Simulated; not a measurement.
# States layer by layer in 2H-MoSSe under honeycomb ZnO

The density of states of 2H-MoSSe under honeycomb ZnO, projected onto the atoms of each layer (PBE-D3(BJ), 18 × 18 k-points in the plane). Symbols along the top name the layers, the dashed line is the valence edge. The brightest or darkest 1 % of values share one colour.

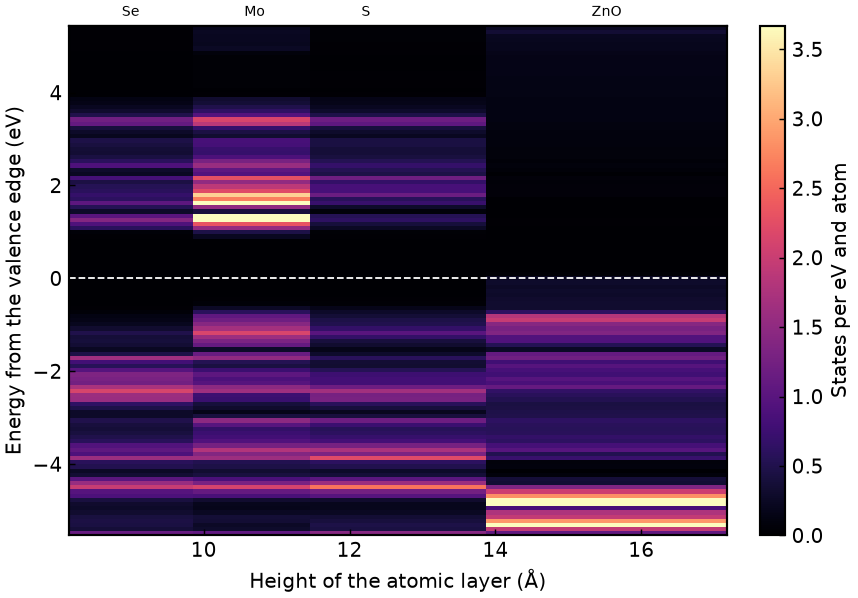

On this mesh of k-points the gap is 0.79 eV, and no layer has states in it. In the top 1 eV of the valence band the ZnO layer at 15.5 Å has the most states per atom (0.68 per eV), in the lowest 1 eV of the conduction band the Mo layer at 10.7 Å (1.96). Both sheets share one cell in the plane, so at least one of them is strained.

Values given without a source come from calculations.

Measured cost: 57 s on 2 threads of Intel Xeon at 2.50GHz (Skylake/Cascade Lake), shared host (SCF, bands and DOS, PBE-D3(BJ), ZnMoSeSO, 5 atoms, k-mesh 18×18×1, cutoff 420 eV).
